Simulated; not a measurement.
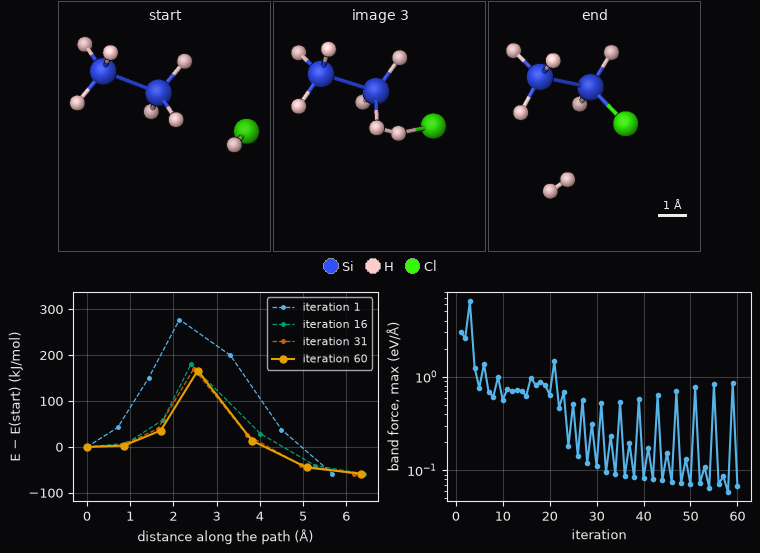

NEB run on Si$_{2}$H$_{7}$Cl, made up at the start of Si$_{2}$H$_{6}$ and HCl. Images are numbered from 0 (start) to 6 (end). The plot follows the band through its iterations. The picture is a ball-and-stick view, seen from a free direction.

All numbers below come from RKS PBE0-D4/def2-SVP. Settings: 5 movable images; climbing image; force threshold 0.05 eV/Å; iteration limit 60; optimiser L-BFGS; starting path through a guess of the saddle point.

### Judge this run.

The result isn't final. The band hadn't converged when the run stopped after 60 iterations. The largest component of the band force went from 3 to 0.068 eV/Å. The barrier read from it is provisional, though the highest image hardly moved in the last two iterations. The first iteration put the highest image at 277.6 kJ/mol. Forward barrier 166.5 kJ/mol, backward barrier 224.7 kJ/mol, with image 3 at the top; the reaction energy is −58.2 kJ/mol.

Limits of the set-up: the start holds two separate molecules, 2.6 Å apart at their closest, whose relative position is a soft coordinate.

The PBE0-D4/def2-SVP path search behind this (10 atoms in its input) lasted 7.8 min of wall time on 2 threads of Arm Neoverse V1, with a peak memory of 0.19 GiB. Launch command: `dft run input.yaml --threads 2 --pin off --max-ram 3072MiB --backend cpu --events-out ev --progress --plain --runs-dir out`. The host was shared, and the program was a development build.
